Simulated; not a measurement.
# Pair distributions of 60La₂O₃–40B₂O₃ (mol %) glass

A 60La₂O₃–40B₂O₃ (mol %) glass at 5.89 g/cm³. 100 atoms were held at 2800 K for 0.75 ps with the machine-learned potential MACE-MP-0b2 and cooled to 300 K within 5 ps, which gives the atoms little time to settle. After that cell and atoms were relaxed with LDA, which took the density from 5.53 to 5.89 g/cm³. g(r) compares the number of pairs at each distance with that of a uniform spread of atoms, here smoothed by 0.07 Å.

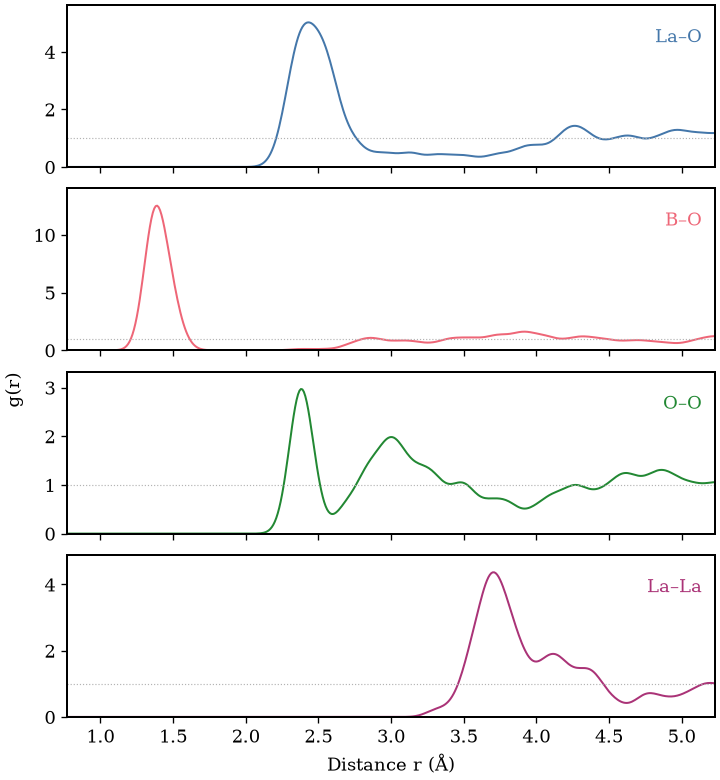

**Which pair of atoms stands closest, and where is its first peak?** B–O, at 1.39 Å.

**How many O neighbours has a La atom, and does the number depend on a cutoff?** g(r) of La–O peaks at 2.4 Å. Counted to 3.0 Å, a La atom has 7.5 O neighbours on average, and 0.1 Å less or more makes that 7.2 or 7.7.

Unless a measurement is named, the values are calculated.

Run time: 16 min on 4 threads of Arm Neoverse N1, shared host (cell relaxation, LDA, La6B4O15, 100 atoms, k-mesh 1×1×1, cutoff 420 eV).
